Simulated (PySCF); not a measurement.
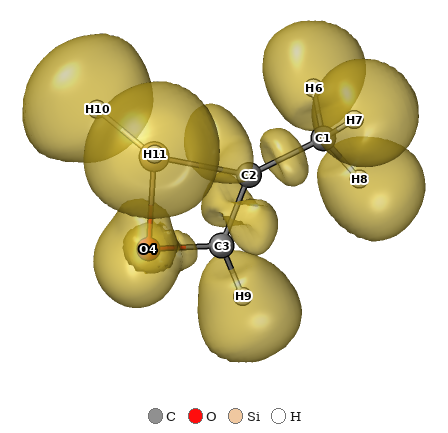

C3H6OSi. Isosurface of the ELF at 0.75 (yellow), seen at a tilt. Only the valence region is drawn (cores and ρ < 0.01 e/Å³ removed).

Geometry: GFN2-xTB.

The calculation used CAM-B3LYP/def2-SVPD, SCF density, gas phase in PySCF.

```xyz
11

C     1.6551    0.1350   -0.1900
C     0.1924   -0.0837   -0.0533
C    -0.5598   -1.1641   -0.2674
O    -1.8772   -0.8112    0.0169
Si   -1.4325    0.7732    0.4211
H     1.8580    0.9250   -0.9127
H     2.0866    0.4393    0.7632
H     2.1457   -0.7788   -0.5218
H    -0.3728   -2.1747   -0.5892
H    -2.0068    1.7166   -0.5221
H    -1.6833    1.0261    1.8292
```

Question: What do the ELF domains correspond to?

Answer: The ELF exceeds this value in two regions between bonded C–C atoms (shared pairs), one region between bonded C–Si atoms (shared pairs), six regions around hydrogen nuclei and one region on O in which the atom's valence shell and bonds are merged.

Values along some short contacts:
C–C (1.33 Å): the ELF peaks at about 0.90 between the atoms (a multiple bond). C–O (1.39 Å): the ELF peaks at about 0.90 between the atoms, as expected for a polar covalent bond.

The TDDFT CAM-B3LYP/def2-SVPD run behind this (11 atoms in its input) took 27 s of wall time on one thread of Arm Neoverse V1, with a peak memory of 0.68 GiB. The host was shared with other jobs, which can slow a run.
